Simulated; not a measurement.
```xyz
5
charge 0, multiplicity 2
F    -0.8438    1.6506   -0.3200
C    -0.2032   -1.0794    0.3212
Si    0.1923    0.4634   -0.1218
H    -0.5306   -2.0580    0.6106
H     1.5375    0.9775   -0.3988
```

Work out the structure from the coordinates.

It has 5 atoms: 1 carbon, 2 hydrogen, 1 fluorine and 1 silicon (CH2FSi). This geometry has Cs symmetry. It is an open-shell species. All atoms lie on one plane. Coordination: 1 C linear; 1 Si trigonal planar.

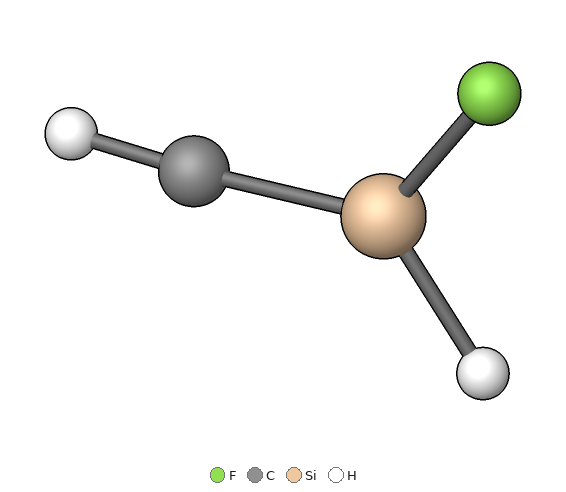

(Drawn from a calculation with the program.)

Cost: the B3LYP-D4/def2-TZVPP run behind this (5 atoms in its input) needed 4.5 s of wall time on 2 threads of Arm Neoverse N1. The host was shared with other jobs. The program was a development build.
